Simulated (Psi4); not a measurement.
Single-point calculation, with input and output: PF3

PF3, SMILES FP(F)F, computed with CEPA(0)/def2-SVP, RHF (Psi4 1.11).

The geometry comes from this level: GFN2-xTB.

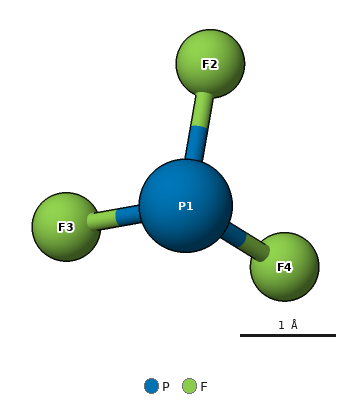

Fig. 1: The structure (ball-and-stick view, seen at a tilt; atoms are numbered from 1 in the order of the input).

The input (f3p.json)
```
{
  "schema_name": "qcschema_input",
  "schema_version": 1,
  "molecule": {
    "schema_name": "qcschema_molecule",
    "schema_version": 2,
    "symbols": ["P", "F", "F", "F"],
    "geometry": [-0.00874943, 0.00961871, 1.21375219, 2.55039328, -0.0558603, -0.38389786, -1.22546849, 2.23034926, -0.4312166, -1.31619425, -2.18410766, -0.39863773],
    "molecular_charge": 0,
    "molecular_multiplicity": 1,
    "fix_com": true,
    "fix_orientation": true
  },
  "driver": "energy",
  "model": {
    "method": "cepa(0)",
    "basis": "def2-SVP"
  },
  "keywords": {
    "reference": "rhf",
    "scf_type": "cd",
    "freeze_core": true,
    "cachelevel": 0
  }
}
```

Run as:
```bash
psi4 --qcschema f3p.json -n 1 --memory 1600MB
```

Output
```
Psi4 1.11 release

   => Loading Basis Set <=

    Name: DEF2-SVP
    Role: ORBITAL
    Keyword: BASIS

         ---------------------------------------------------------
                                   SCF
                              RHF Reference
                        1 Threads,   1525 MiB Core
         ---------------------------------------------------------

  ==> Geometry <==

    Molecular point group: c1
    Full point group: C1

    Geometry (in Bohr), charge = 0, multiplicity = 1:

       Center              X                  Y                   Z               Mass
    ------------   -----------------  -----------------  -----------------  -----------------
         P           -0.008749430000     0.009618710000     1.213752190000    30.973761998420
         F            2.550393280000    -0.055860300000    -0.383897860000    18.998403162730
         F           -1.225468490000     2.230349260000    -0.431216600000    18.998403162730
         F           -1.316194250000    -2.184107660000    -0.398637730000    18.998403162730

  Running in c1 symmetry.

  Rotational constants: A =      0.25084  B =      0.25065  C =      0.16260 [cm^-1]
  Rotational constants: A =   7520.02598  B =   7514.26352  C =   4874.58804 [MHz]
  Nuclear repulsion =  189.190298270883147

  Charge       = 0
  Multiplicity = 1
  Electrons    = 42
  Nalpha       = 21
  Nbeta        = 21

  ==> Algorithm <==

  SCF Algorithm Type is CD.
  DIIS enabled.
  MOM disabled.
  Fractional occupation disabled.
  Guess Type is SAD.
  Energy threshold   = 1.00e-08
  Density threshold  = 1.00e-08
  Integral threshold = 1.00e-12

  ==> Primary Basis <==

  Basis Set: DEF2-SVP
    Blend: DEF2-SVP
    Number of shells: 26
    Number of basis functions: 60
    Number of Cartesian functions: 64
    Spherical Harmonics?: true
    Max angular momentum: 2

  ==> Integral Setup <==

  ==> CDJK: Cholesky-decomposed J/K Matrices <==

    J tasked:                     Yes
    K tasked:                     Yes
    wK tasked:                     No
    Integrals threads:              1
    Memory [MiB]:                1144
    Algorithm:                   Core
    Integral Cache:              NONE
    Schwarz Cutoff:             1E-12
    Cholesky tolerance:      1.00E-04
    No. Cholesky vectors:         300

  Minimum eigenvalue in the overlap matrix is 2.7008029755E-02.
  Reciprocal condition number of the overlap matrix is 8.0055273855E-03.
    Using symmetric orthogonalization.

  ==> Pre-Iterations <==

  SCF Guess: Superposition of Atomic Densities via on-the-fly atomic UHF (no occupation information).

   -------------------------
    Irrep   Nso     Nmo
   -------------------------
     A         60      60
   -------------------------
    Total      60      60
   -------------------------

  ==> Iterations <==

                        Total Energy        Delta E     RMS |[F,P]|

   @RHF iter SAD:  -638.06343346724555   -6.38063e+02   0.00000e+00
   @RHF iter   1:  -638.70100508016446   -6.37572e-01   7.58790e-03 DIIS/ADIIS
   @RHF iter   2:  -638.75991135940637   -5.89063e-02   4.33751e-03 DIIS/ADIIS
   @RHF iter   3:  -638.78133496674070   -2.14236e-02   5.06720e-04 DIIS/ADIIS
   @RHF iter   4:  -638.78179801056319   -4.63044e-04   1.09831e-04 DIIS/ADIIS
   @RHF iter   5:  -638.78184026137058   -4.22508e-05   2.78685e-05 DIIS
   @RHF iter   6:  -638.78184450681556   -4.24544e-06   4.56818e-06 DIIS
   @RHF iter   7:  -638.78184461268427   -1.05869e-07   7.22204e-07 DIIS
   @RHF iter   8:  -638.78184461414310   -1.45883e-09   3.09908e-07 DIIS
   @RHF iter   9:  -638.78184461427634   -1.33241e-10   5.17584e-08 DIIS
   @RHF iter  10:  -638.78184461428123   -4.88853e-12   7.37870e-09 DIIS
  Energy and wave function converged.

  ==> Post-Iterations <==

    Orbital Energies [Eh]
    ---------------------

    Doubly Occupied:

       1A    -80.127408     2A    -26.324212     3A    -26.323900
       4A    -26.323748     5A     -7.676051     6A     -5.574072
       7A     -5.574059     8A     -5.570888     9A     -1.657493
      10A     -1.596126    11A     -1.595678    12A     -0.912149
      13A     -0.777341    14A     -0.777264    15A     -0.760455
      16A     -0.711837    17A     -0.711758    18A     -0.664427
      19A     -0.664232    20A     -0.654545    21A     -0.487813

    Virtual:

      22A      0.130463    23A      0.130586    24A      0.332199
      25A      0.371999    26A      0.665344    27A      0.682725
      28A      0.682926    29A      0.767696    30A      0.767888
      31A      0.802146    32A      1.060418    33A      1.060845
      34A      1.419894    35A      1.420040    36A      1.427215
      37A      1.485921    38A      1.485964    39A      1.553709
      40A      1.586403    41A      1.650819    42A      1.650872
      43A      1.918150    44A      1.918526    45A      2.164340
      46A      3.365202    47A      3.395475    48A      3.395727
      49A      3.406081    50A      3.407648    51A      3.407922
      52A      3.412732    53A      3.416953    54A      3.417291
      55A      3.575669    56A      3.575676    57A      3.627193
      58A      3.777899    59A      3.964359    60A      3.965139

    Final Occupation by Irrep:
              A
    DOCC [    21 ]
    NA   [    21 ]
    NB   [    21 ]

  @RHF Final Energy:  -638.78184461428123

   => Energetics <=

    Nuclear Repulsion Energy =            189.1902982708831473
    One-Electron Energy =               -1265.0133754883106576
    Two-Electron Energy =                 437.0412326031462271
    Total Energy =                       -638.7818446142812263

Computation Completed

Properties will be evaluated at   0.000000,   0.000000,   0.000000 [a0]

Properties computed using the SCF density matrix

 Multipole Moments:

 ------------------------------------------------------------------------------------
     Multipole            Electronic (a.u.)      Nuclear  (a.u.)        Total (a.u.)
 ------------------------------------------------------------------------------------

 L = 1.  Multiply by 2.5417464519 to convert [e a0] to [Debye]
 Dipole X            :          0.0485078           -0.0526666           -0.0041588
 Dipole Y            :         -0.0499366            0.0577124            0.0077758
 Dipole Z            :         -6.3825553            7.2825131            0.8999579
 Magnitude           :                                                    0.9000011

 ------------------------------------------------------------------------------------

	total time  =          1 seconds =       0.02 minutes
 MINTS: Wrapper to libmints.

   Calculation information:
      Number of threads:                 1
      Number of atoms:                   4
      Number of AO shells:              26
      Number of SO shells:              26
      Number of primitives:             54
      Number of atomic orbitals:        64
      Number of basis functions:        60

      Number of irreps:                  1
      Integral cutoff                 1.00e-12
      Number of functions per irrep: [  60 ]

 OEINTS: Overlap, kinetic, potential, dipole, and quadrupole integrals
         stored in file 35.

      Computing two-electron integrals...done
      Computed 1563512 non-zero two-electron integrals.
        Stored in file 33.

        ==> Transform all two-electron integrals <==

	Presorting SO-basis two-electron integrals.
	Sorting File: SO Ints (nn|nn) nbuckets = 1
	Constructing frozen core operators
	Starting first half-transformation.
	Sorting half-transformed integrals.
	First half integral transformation complete.
	Starting second half-transformation.
	Two-electron integral transformation complete.

	total time  =          0 seconds =       0.00 minutes

        **********************************************************
        *                                                        *
        *                   CCSD Integral Sort                   *
        *                                                        *
        **********************************************************

        CC integral sort will use                     27.85 mb

        Number of (ab|cd) temporary files:                2
        Number of (ab|ci) temporary files:                3
        Starting temporary file number:                 270

        Initial sort........done.

        Sort (IJ|KL)........done.
        Sort (IJ|KA) 1/2....done.
        Sort (IJ|KA) 2/2....done.
        Sort (IA|JB)........done.
        Sort (IJ|AB)........done.
        Sort (IA|BC) 1/3....done.
        Sort (IA|BC) 2/3....done.
        Sort (IA|BC) 3/3....done.
        Sort (AB|CD) 1/2....done.
        Sort (AB|CD) 2/2....done.

	total time  =          0 seconds =       0.00 minutes

        *******************************************************
        *                                                     *
        *                       CEPA(0)                       *
        *        Coupled Electron Pair Approximation          *
        *                  (Linearized CCSD)                  *
        *                                                     *
        *                                                     *
        *******************************************************

  ==> Input parameters <==

        Freeze core orbitals?                 yes
        Use frozen natural orbitals?           no
        r_convergence:                  1.000e-07
        e_convergence:                  1.000e-06
        Number of DIIS vectors:                 8
        Number of frozen core orbitals:         8
        Number of active occupied orbitals:    13
        Number of active virtual orbitals:     39
        Number of frozen virtual orbitals:      0

  ==> Memory <==

        available memory =                           1525.88 mb
        minimum memory requirements for QCISD =         5.92 mb
        (T) algorithm:                                  4.66 mb (low-memory)
        memory requirements for QCISD(T) =              4.66 mb

  ==> Define tiling <==

        v(ab,cd) diagrams will be evaluated in   1 blocks.
        v(ab,ci) diagrams will be evaluated in   1 blocks over ov2.
        v(ab,ci) diagrams will be evaluated in   1 blocks over ov.

  Allocate cpu memory (    11.81 mb).....done.
  Initialize cpu memory..................done.

  Begin CEPA(0) iterations

   Iter  DIIS          Energy       d(Energy)          |d(T)|     time
      0   0 1   -0.6661691882   -0.6661691882    0.3385293132        0
      1   1 1   -0.6667235358   -0.0005543476    0.0784543984        0
      2   2 1   -0.6875190495   -0.0207955137    0.0312332571        1
      3   3 1   -0.6907159822   -0.0031969327    0.0167727789        0
      4   4 1   -0.6918005214   -0.0010845391    0.0051115422        0
      5   5 1   -0.6919284529   -0.0001279316    0.0026665422        0
      6   6 1   -0.6919645077   -0.0000360548    0.0009526265        0
      7   7 1   -0.6919697496   -0.0000052419    0.0003731674        0
      8   8 1   -0.6919704077   -0.0000006580    0.0001409594        0
      9   8 2   -0.6919705179   -0.0000001102    0.0000510854        0
     10   8 3   -0.6919705312   -0.0000000133    0.0000185574        0
     11   8 4   -0.6919705330   -0.0000000018    0.0000070141        0
     12   8 5   -0.6919705333   -0.0000000002    0.0000024716        0
     13   8 6   -0.6919705333   -0.0000000000    0.0000009531        0
     14   8 7   -0.6919705333   -0.0000000000    0.0000003290        0
     15   8 8   -0.6919705333   -0.0000000000    0.0000001573        0
     16   8 1   -0.6919705333   -0.0000000000    0.0000000643        0

  CEPA(0) iterations converged!

  CEPA(0) variational energy:      -0.691970533305
  CEPA(0) transition energy:       -0.691970533881

        OS SCS-MP2 correlation energy:          -0.580253096999
        SS SCS-MP2 correlation energy:          -0.060874980241
        SCS-MP2 correlation energy:             -0.641128077240
      * SCS-MP2 total energy:                 -639.422972691522

        OS MP2 correlation energy:              -0.483544247499
        SS MP2 correlation energy:              -0.182624940724
        MP2 correlation energy:                 -0.666169188223
      * MP2 total energy:                     -639.448013802504

        OS CEPA(0) correlation energy:          -0.528736030160
        SS CEPA(0) correlation energy:          -0.163234503720
        CEPA(0) correlation energy:             -0.691970533305
      * CEPA(0) total energy:                 -639.473815147586

  Total time for CEPA(0) iterations:       0.45 s (user)
                                        0.26 s (system)
                                           1 s (total)

  Time per iteration:                   0.03 s (user)
                                        0.02 s (system)
                                        0.06 s (total)

	total time  =          1 seconds =       0.02 minutes

    Psi4 run time: 0:00:01.98
```

File result.json
```
{
 "driver": "energy",
 "model": {
  "method": "cepa(0)",
  "basis": "def2-SVP"
 },
 "success": true,
 "return_result": -639.4738151475865,
 "properties": {
  "calcinfo_nbasis": 60,
  "calcinfo_nmo": 60,
  "calcinfo_nalpha": 21,
  "calcinfo_nbeta": 21,
  "calcinfo_natom": 4,
  "nuclear_repulsion_energy": 189.19029827088315,
  "return_energy": -639.4738151475865,
  "scf_one_electron_energy": -1265.0133754883107,
  "scf_two_electron_energy": 437.0412326031462,
  "scf_dipole_moment": [-0.004158829194216063, 0.007775762471540215, 0.899957889190949],
  "scf_total_energy": -638.7818446142812,
  "scf_iterations": 10,
  "mp2_same_spin_correlation_energy": -0.1826249407236755,
  "mp2_opposite_spin_correlation_energy": -0.48354424749933117,
  "mp2_singles_energy": 0.0,
  "mp2_doubles_energy": -0.6661691882230066,
  "mp2_correlation_energy": -0.6661691882230066,
  "mp2_total_energy": -639.4480138025042
 }
}
```

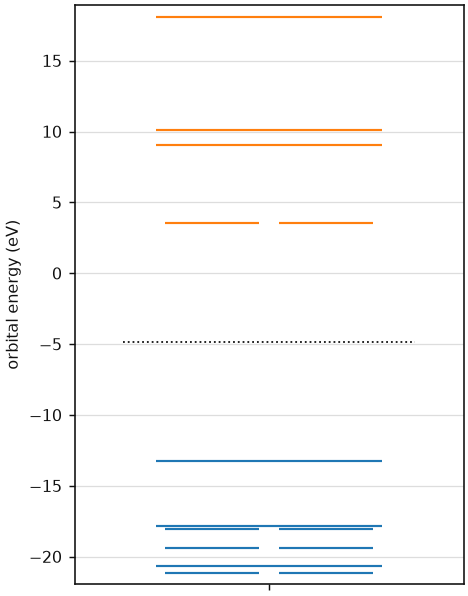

Fig. 2: Orbital energies near the frontier (SCF reference); the dotted line parts filled from empty levels, and levels within 0.02 eV of each other stand side by side. Highest filled −13.27 eV, lowest empty 3.55 eV, 16.82 eV apart.

Key numbers

```csv
quantity,value
outcome,converged
total energy,−639.473815 hartree
SCF energy,−638.781845 hartree
MP2 energy,−639.448014 hartree
correlation energy,−0.691971 hartree
basis functions,60
HOMO of the SCF reference,−13.27 eV
LUMO of the SCF reference,3.55 eV
hardware,"1 thread of Intel Xeon (Granite Rapids), 192 GiB of memory available, shared host"
wall time,2.8 s
peak memory,0.27 GiB
```

Notes

Settings chosen away from the usual ones: cachelevel set to 0.
